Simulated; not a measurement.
# Geometry relaxation, with input and output: BeSnSb2 (part 1 of 2)

BeSnSb2 (4 atoms in the cell), computed with DFT, PBEsol, plane waves, PAW, no spin polarisation.

The structure was built on a prototype by a generator; it need not be a known phase. Figures and captions count atoms from 1; the log counts them from 0 in places.

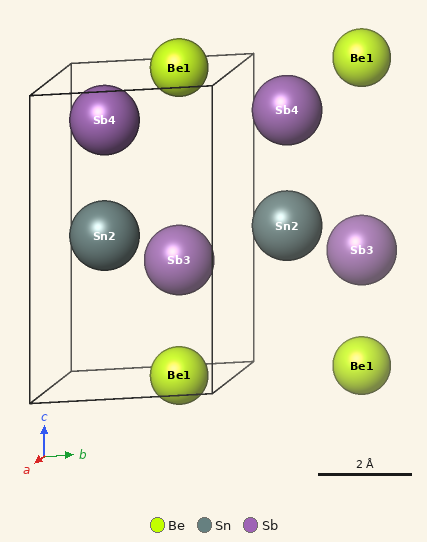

Fig. 1: The starting structure (spheres-only view of the cell of the calculation, repeated 1 × 2 × 1, seen slightly off an axis; atoms are numbered from 1 in the order of the input).

Input file:
```yaml
crystal:
  lattice:
    - [4.1467411856, 0.0, 0.0]
    - [-2.0733705928, 3.5911832096, 0.0]
    - [0.0, 0.0, 6.771628356]
  atoms:
    - { symbol: Be, position: [0.3333333333, 0.6666666667, 0.0] }
    - { symbol: Sn, position: [0.6666666667, 0.3333333333, 0.5] }
    - { symbol: Sb, position: [0.3333333333, 0.6666666667, 0.375] }
    - { symbol: Sb, position: [0.6666666667, 0.3333333333, 0.875] }
kpoints:
  mp_grid: { grid: [6, 6, 4] }
hamiltonian:
  xc: pbesol
scf:
  occupations: { method: fermi_dirac, width: 0.03 }
relax:
  f_tol: 0.01
  cell: {}
  max_steps: 120
output:
  write_density: true
  write_potential: true
  elf: true
  volumetric_format: npy
```

Launch command:
```bash
dft run input.yaml --threads 2 --pin off --max-ram 2211MiB --backend cpu --events-out ev --progress --plain --runs-dir out
```

Log:
```
Engine: dft, x86_64-unknown-linux-gnu
Pseudopotentials: kind: paw
Pseudopotential: Be, paw, valence charge 2, recommended cutoff 420 eV (normal), Be.paw
Pseudopotential: Sn, paw, valence charge 14, recommended cutoff 420 eV (normal), Sn.paw
Pseudopotential: Sb, paw, valence charge 15, recommended cutoff 420 eV (normal), Sb.paw
Functional definition: PBEsol
  exchange = pbesol_x
  correlation = pbesol_c
Crystal: 4 atoms, lattice volume = 100.841 Å³
Basis set: ecut = 420 eV, 1973 PW (Γ), exchange–correlation on 60×60×96 points (8 copies of the dense FFT grid, shifted against one another)
Bands: 28, of which v1, the nominal top of the filled ones, is band 23 counted from 1 (22 counted from 0)
Symmetry: 6 space group operations
Space group: P3m1 (ITA 156), of the structure as read, at distance tolerance 4.7e-5 Å
k-points: 24 of 144 (time reversal used)
Non-local potential: Be, projectors of the file, l = 0: 2, l = 1: 2, l = 2: 1
Non-local potential: Sn, projectors of the file, l = 0: 2, l = 1: 2, l = 2: 2, l = 3: 2
Non-local potential: Sb, projectors of the file, l = 0: 2, l = 1: 2, l = 2: 2, l = 3: 2
PAW form: soft (Blöchl's): semilocal exchange-correlation on the pseudo side does not see the compensation charge
PAW frozen core: Be, regenerated for the run's functional, and the local potential with it (the file was generated under x = pbe(κ = 0.804, μ = 0.2195149727645171), c = pbe(β = 0.06672455060314922))
PAW frozen core: Sn, regenerated for the run's functional, and the local potential with it (the file was generated under x = pbe(κ = 0.804, μ = 0.2195149727645171), c = pbe(β = 0.06672455060314922))
PAW frozen core: Sb, regenerated for the run's functional, and the local potential with it (the file was generated under x = pbe(κ = 0.804, μ = 0.2195149727645171), c = pbe(β = 0.06672455060314922))
PAW one-centre angular grid: Be, 110 points (default); XC on 64 Gauss nodes
PAW one-centre angular grid: Sn, 590 points (default); XC on 64 Gauss nodes
PAW one-centre angular grid: Sb, 590 points (default); XC on 64 Gauss nodes
Initial density: superposition of atomic densities (neutral atoms: chi_scale 0, normalization atom), corrected by the library's trained network
Initial wavefunctions: pseudopotential atomic-orbital guess
Functional: x = pbesol(κ = 0.804, μ = 0.12345679012345678), c = pbesol(β = 0.046)
SCF iter   1: F=—  HF=-18854.188814 eV  |F-HF|=—  |Δ(HF+E_count)|=         —  Δρ=3.94e-3  dr2=2.75e-2  ethr=1.77e-3  ⟨swp⟩=8.2  Hψ=3376  notcnv=0
preconditioner: auto → LDOS  [metal: Δε(μ)=0.058 eV  Ē_g=8.384 eV  σ=0.030 eV  W_gap=0.38  n_scr=22 (ndim 8)  ℏωp=14.8 eV  f_vac=0.026  D(μ)=2.52/eV (n_scr^D=22)  β→1.0]
SCF iter   2: F=—  HF=-18854.183527 eV  |F-HF|=—  |Δ(HF+E_count)|=   5.29e-3  Δρ=2.05e-3  dr2=5.69e-3  ethr=5.97e-5  ⟨swp⟩=3.0  Hψ=1580  notcnv=0  defer=10
SCF iter   3: F=—  HF=-18854.182198 eV  |F-HF|=—  |Δ(HF+E_count)|=   1.33e-3  Δρ=7.25e-4  dr2=1.27e-3  ethr=1.24e-5  ⟨swp⟩=2.1  Hψ=1328  notcnv=0  defer=10
SCF iter   4: F=—  HF=-18854.181917 eV  |F-HF|=—  |Δ(HF+E_count)|=   2.82e-4  Δρ=2.73e-4  dr2=1.56e-4  ethr=2.75e-6  ⟨swp⟩=2.0  Hψ=1096  notcnv=0  defer=10
SCF iter   5: F=—  HF=-18854.181886 eV  |F-HF|=—  |Δ(HF+E_count)|=   3.05e-5  Δρ=8.36e-5  dr2=1.60e-5  ethr=3.39e-7  ⟨swp⟩=2.0  Hψ=1163  notcnv=0  defer=10
SCF iter   6: F=—  HF=-18854.181894 eV  |F-HF|=—  |Δ(HF+E_count)|=   7.63e-6  Δρ=2.62e-5  dr2=1.23e-6  ethr=3.48e-8  ⟨swp⟩=2.0  Hψ=782  notcnv=0  defer=10
SCF iter   7: F=-18854.181894 eV  HF=-18854.181894 eV  |F-HF|=2.70e-8  |Δ(HF+E_count)|=   7.25e-7  Δρ=7.43e-6  dr2=5.70e-8  ethr=2.17e-10  ⟨swp⟩=8.1  Hψ=4627  notcnv=0
SCF 1 converged in 7 iterations: F = -18854.181894 eV  dr2 = 5.70e-8
  greatest PAW one-centre occupation: 0.997 electrons in one spin orbital (limit 2), on the Sb atom at site 2 (counted from 0), in its partial waves of l = 2
relax step   1: F+E_penalty+E_count = -18854.18189438 eV  Δ(F+E_penalty+E_count) = +0.000e0 eV  max|allowed force component| = 4.106e0 eV/Å  Δτ_max = 0.0000 Å  P = +12.893 GPa  Ω = 100.841 Å³  (7 SCF iters, dr2 threshold 1.00e-7 eV, accepted)
Crystal: 4 atoms, lattice volume = 106.274 Å³
Basis set: ecut = 420 eV, 2093 PW (Γ), exchange–correlation on 60×60×96 points (8 copies of the dense FFT grid, shifted against one another)
Initial density: handed on by an earlier stage of this run
Initial wavefunctions: those handed on with the density
iter 1 solved again at ethr=1.25e-4 eV; its pass at ethr=3.10e-3 eV (dr2=5.74e-2 eV) is discarded
SCF iter   1: F=—  HF=-18855.535429 eV  |F-HF|=—  |Δ(HF+E_count)|=         —  Δρ=8.46e-3  dr2=5.70e-2  ethr=1.25e-4  ⟨swp⟩=2.0  Hψ=4264  notcnv=0
preconditioner: auto → LDOS  [insulator: Δε(μ)=0.112 eV  Ē_g=7.976 eV  σ=0.030 eV  W_gap=0.73  n_scr=22 (ndim 8)  ℏωp=14.4 eV  f_vac=0.030  D(μ)=1.15/eV (n_scr^D=2)  ε∞_Penn≈4.3  β→1.0]
SCF iter   2: F=—  HF=-18855.526474 eV  |F-HF|=—  |Δ(HF+E_count)|=   8.96e-3  Δρ=2.77e-3  dr2=1.46e-2  ethr=1.24e-4  ⟨swp⟩=3.0  Hψ=1337  notcnv=0
SCF iter   3: F=—  HF=-18855.523386 eV  |F-HF|=—  |Δ(HF+E_count)|=   3.09e-3  Δρ=1.39e-3  dr2=4.38e-3  ethr=3.17e-5  ⟨swp⟩=3.0  Hψ=1308  notcnv=0
SCF iter   4: F=—  HF=-18855.522259 eV  |F-HF|=—  |Δ(HF+E_count)|=   1.13e-3  Δρ=3.68e-4  dr2=1.99e-4  ethr=9.53e-6  ⟨swp⟩=2.0  Hψ=1181  notcnv=0
SCF iter   5: F=—  HF=-18855.522227 eV  |F-HF|=—  |Δ(HF+E_count)|=   3.18e-5  Δρ=1.03e-4  dr2=2.75e-5  ethr=4.33e-7  ⟨swp⟩=2.0  Hψ=1224  notcnv=0
SCF iter   6: F=—  HF=-18855.522223 eV  |F-HF|=—  |Δ(HF+E_count)|=   3.46e-6  Δρ=2.52e-5  dr2=1.06e-6  ethr=5.97e-8  ⟨swp⟩=2.0  Hψ=1176  notcnv=0
SCF iter   7: F=-18855.522224 eV  HF=-18855.522224 eV  |F-HF|=6.57e-9  |Δ(HF+E_count)|=   4.24e-7  Δρ=7.51e-6  dr2=6.77e-8  ethr=8.70e-10  ⟨swp⟩=10.0  Hψ=4528  notcnv=0
SCF 2 converged in 7 iterations: F = -18855.522224 eV  dr2 = 6.77e-8
  greatest PAW one-centre occupation: 0.996 electrons in one spin orbital (limit 2), on the Sb atom at site 2 (counted from 0), in its partial waves of l = 2
relax step   2: F+E_penalty+E_count = -18855.52222389 eV  Δ(F+E_penalty+E_count) = -1.340e0 eV  max|allowed force component| = 1.565e0 eV/Å  Δτ_max = 0.1950 Å  P = +4.382 GPa  Ω = 106.274 Å³  energy of the carried Pulay correction = -1.383e-3 eV  (7 SCF iters, dr2 threshold 4.00e-7 eV, accepted)
Crystal: 4 atoms, lattice volume = 106.903 Å³
Basis set: ecut = 420 eV, 2045 PW (Γ), exchange–correlation on 60×60×96 points (8 copies of the dense FFT grid, shifted against one another)
iter 1 solved again at ethr=5.96e-4 eV; its pass at ethr=3.10e-3 eV (dr2=2.74e-1 eV) is discarded
SCF iter   1: F=—  HF=-18855.820596 eV  |F-HF|=—  |Δ(HF+E_count)|=         —  Δρ=1.03e-2  dr2=2.77e-1  ethr=5.96e-4  ⟨swp⟩=1.0  Hψ=4228  notcnv=0
preconditioner: auto → LDOS  [insulator: Δε(μ)=0.113 eV  Ē_g=7.679 eV  σ=0.030 eV  W_gap=0.72  n_scr=22 (ndim 8)  ℏωp=14.4 eV  f_vac=0.016  D(μ)=0.71/eV (n_scr^D=2)  ε∞_Penn≈4.5  β→1.0]
SCF iter   2: F=—  HF=-18855.772271 eV  |F-HF|=—  |Δ(HF+E_count)|=   4.83e-2  Δρ=5.28e-3  dr2=8.79e-2  ethr=5.96e-4  ⟨swp⟩=3.4  Hψ=1544  notcnv=0  defer=1
SCF iter   3: F=—  HF=-18855.750650 eV  |F-HF|=—  |Δ(HF+E_count)|=   2.16e-2  Δρ=1.85e-3  dr2=8.92e-3  ethr=1.91e-4  ⟨swp⟩=3.0  Hψ=1584  notcnv=0  defer=6
SCF iter   4: F=—  HF=-18855.748373 eV  |F-HF|=—  |Δ(HF+E_count)|=   2.28e-3  Δρ=3.65e-4  dr2=2.45e-4  ethr=1.94e-5  ⟨swp⟩=2.1  Hψ=1351  notcnv=0  defer=7
SCF iter   5: F=—  HF=-18855.748402 eV  |F-HF|=—  |Δ(HF+E_count)|=   2.89e-5  Δρ=1.77e-4  dr2=5.93e-5  ethr=5.32e-7  ⟨swp⟩=2.0  Hψ=1098  notcnv=0  defer=7
SCF iter   6: F=—  HF=-18855.748388 eV  |F-HF|=—  |Δ(HF+E_count)|=   1.40e-5  Δρ=4.18e-5  dr2=2.91e-6  ethr=1.29e-7  ⟨swp⟩=2.3  Hψ=1073  notcnv=0  defer=7
SCF iter   7: F=-18855.748388 eV  HF=-18855.748388 eV  |F-HF|=6.56e-8  |Δ(HF+E_count)|=   2.34e-7  Δρ=1.14e-5  dr2=1.81e-7  ethr=8.70e-10  ⟨swp⟩=10.3  Hψ=4782  notcnv=0
SCF 3 converged in 7 iterations: F = -18855.748388 eV  dr2 = 1.81e-7
  greatest PAW one-centre occupation: 0.996 electrons in one spin orbital (limit 2), on the Sb atom at site 3 (counted from 0), in its partial waves of l = 2
relax step   3: F+E_penalty+E_count = -18855.74838772 eV  Δ(F+E_penalty+E_count) = -2.262e-1 eV  max|allowed force component| = 1.079e0 eV/Å  Δτ_max = 0.1976 Å  P = +1.087 GPa  Ω = 106.903 Å³  energy of the carried Pulay correction = -1.538e-3 eV  (7 SCF iters, dr2 threshold 4.00e-7 eV, accepted)
Crystal: 4 atoms, lattice volume = 109.240 Å³
Basis set: ecut = 420 eV, 2105 PW (Γ), exchange–correlation on 60×60×96 points (8 copies of the dense FFT grid, shifted against one another)
iter 1 solved again at ethr=5.65e-5 eV; its pass at ethr=3.10e-3 eV (dr2=2.60e-2 eV) is discarded
SCF iter   1: F=—  HF=-18855.858752 eV  |F-HF|=—  |Δ(HF+E_count)|=         —  Δρ=3.81e-3  dr2=2.72e-2  ethr=5.65e-5  ⟨swp⟩=2.0  Hψ=4106  notcnv=0
preconditioner: auto → LDOS  [insulator: Δε(μ)=0.093 eV  Ē_g=7.725 eV  σ=0.030 eV  W_gap=0.64  n_scr=22 (ndim 8)  ℏωp=14.2 eV  f_vac=0.027  D(μ)=0.72/eV (n_scr^D=2)  ε∞_Penn≈4.4  β→1.0]
SCF iter   2: F=—  HF=-18855.852225 eV  |F-HF|=—  |Δ(HF+E_count)|=   6.53e-3  Δρ=1.33e-3  dr2=5.40e-3  ethr=5.65e-5  ⟨swp⟩=3.1  Hψ=1071  notcnv=0
SCF iter   3: F=—  HF=-18855.850659 eV  |F-HF|=—  |Δ(HF+E_count)|=   1.57e-3  Δρ=3.48e-4  dr2=3.04e-4  ethr=1.17e-5  ⟨swp⟩=2.1  Hψ=1234  notcnv=0
SCF iter   4: F=—  HF=-18855.850607 eV  |F-HF|=—  |Δ(HF+E_count)|=   5.27e-5  Δρ=1.35e-4  dr2=4.53e-5  ethr=6.61e-7  ⟨swp⟩=2.0  Hψ=1136  notcnv=0
SCF iter   5: F=—  HF=-18855.850598 eV  |F-HF|=—  |Δ(HF+E_count)|=   8.98e-6  Δρ=4.11e-5  dr2=3.03e-6  ethr=9.86e-8  ⟨swp⟩=2.0  Hψ=1174  notcnv=0
SCF iter   6: F=-18855.850597 eV  HF=-18855.850597 eV  |F-HF|=7.07e-8  |Δ(HF+E_count)|=   3.22e-7  Δρ=1.11e-5  dr2=1.92e-7  ethr=8.70e-10  ⟨swp⟩=10.1  Hψ=4525  notcnv=0
SCF 4 converged in 6 iterations: F = -18855.850597 eV  dr2 = 1.92e-7
relax step   4: F+E_penalty+E_count = -18855.85059746 eV  Δ(F+E_penalty+E_count) = -1.022e-1 eV  max|allowed force component| = 2.259e-1 eV/Å  Δτ_max = 0.0752 Å  P = +0.610 GPa  Ω = 109.240 Å³  energy of the carried Pulay correction = -2.108e-3 eV  (6 SCF iters, dr2 threshold 4.00e-7 eV, accepted)
Crystal: 4 atoms, lattice volume = 110.299 Å³
Basis set: ecut = 420 eV, 2129 PW (Γ), exchange–correlation on 60×60×96 points (8 copies of the dense FFT grid, shifted against one another)
iter 1 solved again at ethr=5.47e-6 eV; its pass at ethr=3.10e-3 eV (dr2=2.51e-3 eV) is discarded
SCF iter   1: F=—  HF=-18855.859504 eV  |F-HF|=—  |Δ(HF+E_count)|=         —  Δρ=1.13e-3  dr2=2.46e-3  ethr=5.47e-6  ⟨swp⟩=2.0  Hψ=3851  notcnv=0
preconditioner: auto → LDOS  [insulator: Δε(μ)=0.081 eV  Ē_g=7.681 eV  σ=0.030 eV  W_gap=0.59  n_scr=22 (ndim 8)  ℏωp=14.1 eV  f_vac=0.029  D(μ)=0.71/eV (n_scr^D=2)  ε∞_Penn≈4.4  β→1.0]
SCF iter   2: F=—  HF=-18855.859234 eV  |F-HF|=—  |Δ(HF+E_count)|=   2.70e-4  Δρ=5.69e-4  dr2=1.59e-3  ethr=5.35e-6  ⟨swp⟩=2.2  Hψ=1011  notcnv=0
SCF iter   3: F=—  HF=-18855.858862 eV  |F-HF|=—  |Δ(HF+E_count)|=   3.72e-4  Δρ=1.92e-4  dr2=1.30e-4  ethr=3.47e-6  ⟨swp⟩=3.0  Hψ=1220  notcnv=0
SCF iter   4: F=—  HF=-18855.858840 eV  |F-HF|=—  |Δ(HF+E_count)|=   2.16e-5  Δρ=4.08e-5  dr2=2.56e-6  ethr=2.83e-7  ⟨swp⟩=2.0  Hψ=1104  notcnv=0
SCF iter   5: F=-18855.858840 eV  HF=-18855.858840 eV  |F-HF|=7.24e-9  |Δ(HF+E_count)|=   2.57e-7  Δρ=1.00e-5  dr2=1.47e-7  ethr=8.70e-10  ⟨swp⟩=10.3  Hψ=4713  notcnv=0
SCF 5 converged in 5 iterations: F = -18855.858840 eV  dr2 = 1.47e-7
relax step   5: F+E_penalty+E_count = -18855.85883988 eV  Δ(F+E_penalty+E_count) = -8.242e-3 eV  max|allowed force component| = 8.125e-2 eV/Å  Δτ_max = 0.0218 Å  P = +0.204 GPa  Ω = 110.299 Å³  energy of the carried Pulay correction = -2.362e-3 eV  (5 SCF iters, dr2 threshold 4.00e-7 eV, accepted)
Crystal: 4 atoms, lattice volume = 110.760 Å³
Basis set: ecut = 420 eV, 2165 PW (Γ), exchange–correlation on 60×60×96 points (8 copies of the dense FFT grid, shifted against one another)
iter 1 solved again at ethr=1.78e-6 eV; its pass at ethr=3.10e-3 eV (dr2=8.19e-4 eV) is discarded
SCF iter   1: F=—  HF=-18855.860197 eV  |F-HF|=—  |Δ(HF+E_count)|=         —  Δρ=5.38e-4  dr2=9.62e-4  ethr=1.78e-6  ⟨swp⟩=2.5  Hψ=3702  notcnv=0
preconditioner: auto → LDOS  [insulator: Δε(μ)=0.086 eV  Ē_g=7.651 eV  σ=0.030 eV  W_gap=0.60  n_scr=22 (ndim 8)  ℏωp=14.1 eV  f_vac=0.029  D(μ)=0.82/eV (n_scr^D=2)  ε∞_Penn≈4.4  β→1.0]
SCF iter   2: F=—  HF=-18855.860010 eV  |F-HF|=—  |Δ(HF+E_count)|=   1.87e-4  Δρ=2.67e-4  dr2=2.57e-4  ethr=1.78e-6  ⟨swp⟩=2.0  Hψ=1196  notcnv=0
SCF iter   3: F=—  HF=-18855.859963 eV  |F-HF|=—  |Δ(HF+E_count)|=   4.73e-5  Δρ=1.15e-4  dr2=5.14e-5  ethr=5.59e-7  ⟨swp⟩=2.0  Hψ=1224  notcnv=0
SCF iter   4: F=—  HF=-18855.859951 eV  |F-HF|=—  |Δ(HF+E_count)|=   1.18e-5  Δρ=2.34e-5  dr2=8.53e-7  ethr=1.12e-7  ⟨swp⟩=2.0  Hψ=1176  notcnv=0
SCF iter   5: F=-18855.859951 eV  HF=-18855.859951 eV  |F-HF|=5.16e-8  |Δ(HF+E_count)|=   1.70e-7  Δρ=7.79e-6  dr2=1.21e-7  ethr=8.70e-10  ⟨swp⟩=9.9  Hψ=4617  notcnv=0
SCF 6 converged in 5 iterations: F = -18855.859951 eV  dr2 = 1.21e-7
relax step   6: F+E_penalty+E_count = -18855.85995063 eV  Δ(F+E_penalty+E_count) = -1.111e-3 eV  max|allowed force component| = 3.940e-2 eV/Å  Δτ_max = 0.0078 Å  P = -0.101 GPa  Ω = 110.760 Å³  energy of the carried Pulay correction = -2.472e-3 eV  (5 SCF iters, dr2 threshold 4.00e-7 eV, accepted)
Crystal: 4 atoms, lattice volume = 110.615 Å³
Basis set: ecut = 420 eV, 2153 PW (Γ), exchange–correlation on 60×60×96 points (8 copies of the dense FFT grid, shifted against one another)
iter 1 solved again at ethr=7.06e-8 eV; its pass at ethr=3.10e-3 eV (dr2=3.25e-5 eV) is discarded
SCF iter   1: F=—  HF=-18855.860112 eV  |F-HF|=—  |Δ(HF+E_count)|=         —  Δρ=1.03e-4  dr2=3.13e-5  ethr=7.06e-8  ⟨swp⟩=3.0  Hψ=3692  notcnv=0
preconditioner: auto → LDOS  [insulator: Δε(μ)=0.084 eV  Ē_g=7.660 eV  σ=0.030 eV  W_gap=0.60  n_scr=22 (ndim 8)  ℏωp=14.1 eV  f_vac=0.028  D(μ)=0.72/eV (n_scr^D=2)  ε∞_Penn≈4.4  β→1.0]
SCF iter   2: F=—  HF=-18855.860112 eV  |F-HF|=—  |Δ(HF+E_count)|=   7.13e-7  Δρ=3.93e-5  dr2=6.34e-6  ethr=6.81e-8  ⟨swp⟩=2.2  Hψ=897  notcnv=0
SCF iter   3: F=—  HF=-18855.860111 eV  |F-HF|=—  |Δ(HF+E_count)|=   1.05e-6  Δρ=2.53e-5  dr2=2.28e-6  ethr=1.38e-8  ⟨swp⟩=2.0  Hψ=1109  notcnv=0
SCF iter   4: F=-18855.860110 eV  HF=-18855.860110 eV  |F-HF|=3.72e-8  |Δ(HF+E_count)|=   5.38e-7  Δρ=4.68e-6  dr2=4.84e-8  ethr=2.11e-10  ⟨swp⟩=7.8  Hψ=4585  notcnv=0
SCF 7 converged in 4 iterations: F = -18855.860110 eV  dr2 = 4.84e-8
relax step   7: F+E_penalty+E_count = -18855.86010996 eV  Δ(F+E_penalty+E_count) = -1.593e-4 eV  max|allowed force component| = 1.085e-2 eV/Å  Δτ_max = 0.0019 Å  P = -0.017 GPa  Ω = 110.615 Å³  energy of the carried Pulay correction = -2.437e-3 eV  (4 SCF iters, dr2 threshold 9.70e-8 eV, accepted)
Crystal: 4 atoms, lattice volume = 110.595 Å³
iter 1 solved again at ethr=1.41e-8 eV; its pass at ethr=3.10e-3 eV (dr2=6.49e-6 eV) is discarded
SCF iter   1: F=—  HF=-18855.860124 eV  |F-HF|=—  |Δ(HF+E_count)|=         —  Δρ=6.73e-5  dr2=6.63e-6  ethr=1.41e-8  ⟨swp⟩=2.7  Hψ=3599  notcnv=0
preconditioner: auto → LDOS  [insulator: Δε(μ)=0.083 eV  Ē_g=7.661 eV  σ=0.030 eV  W_gap=0.59  n_scr=22 (ndim 8)  ℏωp=14.1 eV  f_vac=0.028  D(μ)=0.73/eV (n_scr^D=2)  ε∞_Penn≈4.4  β→1.0]
SCF iter   2: F=—  HF=-18855.860129 eV  |F-HF|=—  |Δ(HF+E_count)|=   5.00e-6  Δρ=4.02e-5  dr2=7.04e-6  ethr=1.41e-8  ⟨swp⟩=2.0  Hψ=1134  notcnv=0
SCF iter   3: F=—  HF=-18855.860127 eV  |F-HF|=—  |Δ(HF+E_count)|=   1.41e-6  Δρ=1.69e-5  dr2=1.14e-6  ethr=1.41e-8  ⟨swp⟩=2.0  Hψ=1105  notcnv=0
SCF iter   4: F=—  HF=-18855.860127 eV  |F-HF|=—  |Δ(HF+E_count)|=   2.57e-7  Δρ=2.85e-6  dr2=2.79e-8  ethr=2.49e-9  ⟨swp⟩=3.0  Hψ=1232  notcnv=0
SCF iter   5: F=-18855.860127 eV  HF=-18855.860127 eV  |F-HF|=5.53e-10  |Δ(HF+E_count)|=   5.92e-9  Δρ=5.92e-7  dr2=7.39e-10  ethr=1.60e-11  ⟨swp⟩=8.4  Hψ=3838  notcnv=0
SCF 8 converged in 5 iterations: F = -18855.860127 eV  dr2 = 7.39e-10
relax step   8: F+E_penalty+E_count = -18855.86012708 eV  Δ(F+E_penalty+E_count) = -1.712e-5 eV  max|allowed force component| = 2.202e-3 eV/Å  Δτ_max = 0.0010 Å  P = -0.001 GPa  Ω = 110.595 Å³  energy of the carried Pulay correction = -2.432e-3 eV  (5 SCF iters, dr2 threshold 7.36e-9 eV, accepted)
Initial wavefunctions: pseudopotential atomic-orbital guess (no wavefunctions were taken with the density)
iter 1 solved again at ethr=1.09e-6 eV; its pass at ethr=3.10e-3 eV (dr2=5.02e-4 eV) is discarded
SCF iter   1: F=—  HF=-18855.861990 eV  |F-HF|=—  |Δ(HF+E_count)|=         —  Δρ=7.83e-5  dr2=9.79e-7  ethr=1.09e-6  ⟨swp⟩=3.0  Hψ=4792  notcnv=0
eigensolver tolerance schedule: the retry pair's looser diagonalisation over-reported the residual by 511.80 of it (diagonalisation noise at 0.22 of the residual, at the tolerance the schedule requests for it); recorded, not acted on — ethr = c·dr2/N_el stays at c = 1.0e-1
preconditioner: auto → LDOS  [insulator: Δε(μ)=0.084 eV  Ē_g=7.661 eV  σ=0.030 eV  W_gap=0.59  n_scr=22 (ndim 8)  ℏωp=14.1 eV  f_vac=0.028  D(μ)=0.73/eV (n_scr^D=2)  ε∞_Penn≈4.4  β→1.0]
SCF iter   2: F=—  HF=-18855.862000 eV  |F-HF|=—  |Δ(HF+E_count)|=   9.91e-6  Δρ=2.30e-5  dr2=3.73e-7  ethr=2.13e-9  ⟨swp⟩=2.8  Hψ=1267  notcnv=0
SCF iter   3: F=—  HF=-18855.862000 eV  |F-HF|=—  |Δ(HF+E_count)|=   2.31e-7  Δρ=5.08e-6  dr2=3.25e-8  ethr=8.10e-10  ⟨swp⟩=2.0  Hψ=1104  notcnv=0
SCF iter   4: F=—  HF=-18855.862000 eV  |F-HF|=—  |Δ(HF+E_count)|=   8.47e-9  Δρ=9.77e-7  dr2=1.87e-9  ethr=7.06e-11  ⟨swp⟩=2.0  Hψ=984  notcnv=0
SCF iter   5: F=—  HF=-18855.862000 eV  |F-HF|=—  |Δ(HF+E_count)|=  1.78e-10  Δρ=4.63e-7  dr2=7.61e-10  ethr=4.06e-12  ⟨swp⟩=2.0  Hψ=1229  notcnv=0
SCF iter   6: F=—  HF=-18855.862000 eV  |F-HF|=—  |Δ(HF+E_count)|=  1.46e-10  Δρ=1.57e-7  dr2=7.76e-11  ethr=1.65e-12  ⟨swp⟩=3.0  Hψ=1177  notcnv=0
SCF iter   7: F=-18855.862000 eV  HF=-18855.862000 eV  |F-HF|=7.28e-12  |Δ(HF+E_count)|=  1.09e-11  Δρ=3.69e-8  dr2=4.65e-12  ethr=1.00e-12  ⟨swp⟩=6.5  Hψ=3087  notcnv=0
SCF 9 converged in 7 iterations: F = -18855.862000 eV  dr2 = 4.65e-12
relax step   9: F+E_penalty+E_count = -18855.86199950 eV  Δ(F+E_penalty+E_count) = -1.872e-3 eV  max|allowed force component| = 1.873e-3 eV/Å  Δτ_max = 0.0000 Å  P = -0.014 GPa  Ω = 110.595 Å³  stress off target by 1.45e-2 GPa  SCF on the basis re-selected at this cell (its energy is not comparable with the rows above)  (7 SCF iters)
```

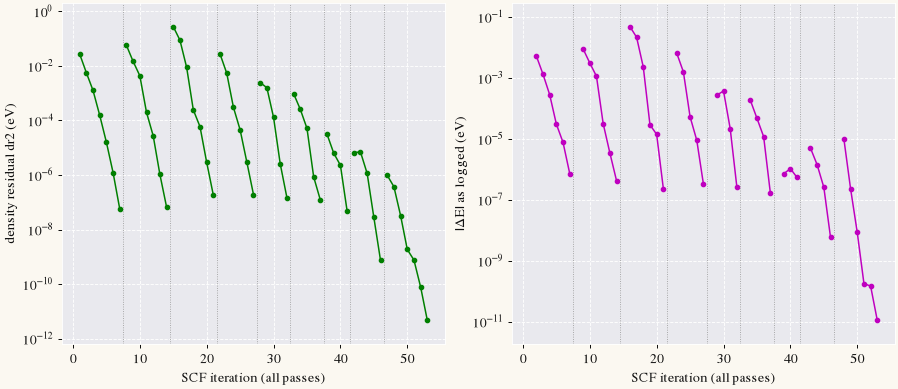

Fig. 2: Convergence of the self-consistent field: density residual dr2 and size of the energy change against the SCF iteration. The dotted lines part the SCF passes of the relaxation: geometry steps, rejected trials and re-solves on a re-selected basis. The 9 passes take 4 to 7 iterations each, 53 in all.

Timing: the PBEsol relaxation behind this (4 atoms in its input) took 41 s of wall time on 2 threads of Intel Xeon at 2.7 GHz, with a peak memory of 0.45 GiB. The host was shared with other jobs. The program was a development build.
